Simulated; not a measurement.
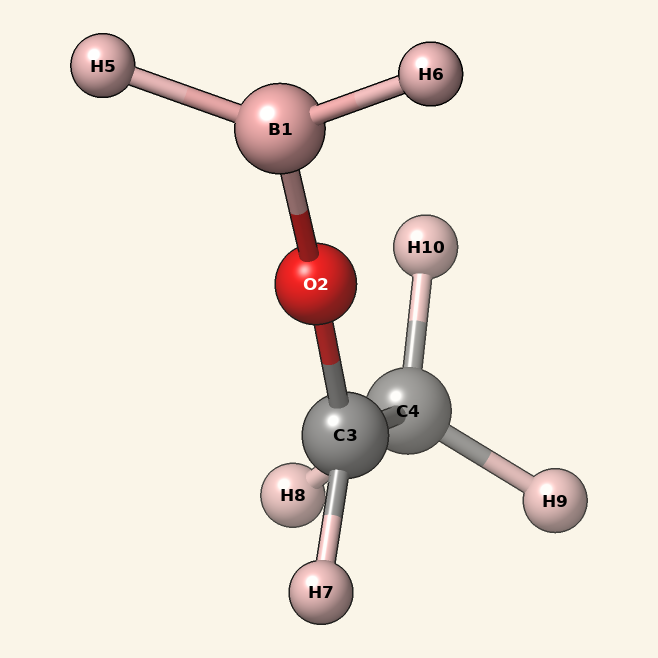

C4 lies behind C3. The molecule seen a little off the C3–C4 bond, C3 in front. Distant atoms are faded towards the background colour. State: charge +1, singlet. The computed structure is the end point of a PBE-D4/def2-SVP optimisation. No frequency run is at hand to confirm it as a minimum.

Question: What is the torsion angle O2–C3–C4–H8? The sign is positive where the front bond must turn clockwise to cover the back bond.

Answer: −125°, anticlinal.

The run behind this (10 atoms in its input) needed 24 s of wall time on 2 threads of Arm Neoverse V2. The host was shared with other jobs. The program was a development build.
